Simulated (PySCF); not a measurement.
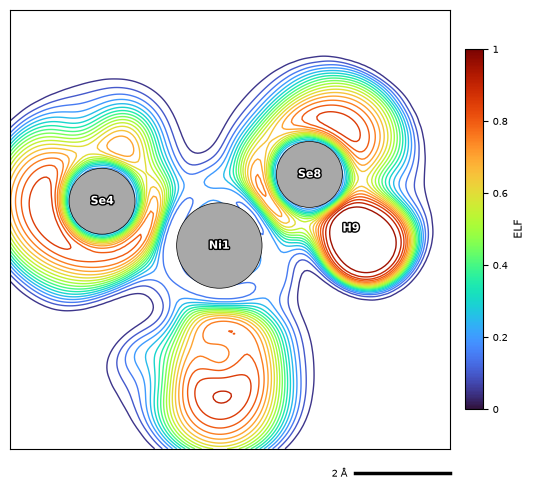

The picture shows: H4NiSe4 (SMILES [SeH][Ni-2]([SeH])([SeH])[SeH]) (charge −2). ELF on the plane of atoms Ni1, Se8 and H9. Grey discs cover the atomic cores.

Geometry: GFN2-xTB.

These are results of PBE/pcJ-1 Ni:dyall-v2z Se:dyall-v2z, SCF density, gas phase, non-relativistic in PySCF, not measurements.

```xyz
9

Ni   -0.2279   -0.3031   -0.2190
Se    0.3003    0.3049    1.8418
H     0.7072    1.6561    1.5577
Se    2.1578   -0.0270   -1.2771
H     2.6186   -1.0484   -0.4247
Se   -1.6412    1.6660   -0.8956
H    -0.4832    2.0928   -1.5853
Se   -1.1044   -2.4749    0.2996
H    -2.3272   -1.8664    0.7026
```

Question: Interpret the plot.

Answer: The section cuts through Ni, Se and H sites. Se–H (1.42 Å): the ELF climbs to about 1 towards the hydrogen, as it does in any bond to H. Ni–Se (2.40 Å): the ELF peaks at about 0.75 in the valence shell of Se, 1.0 Å from its nucleus, and is about 0.50 at the midpoint.

Run time: the PySCF run behind this (9 atoms in its input) took 2 min (wall time) on one thread of Arm Neoverse V2, with a peak memory of 1.8 GiB. The host was shared, so the time is rough.
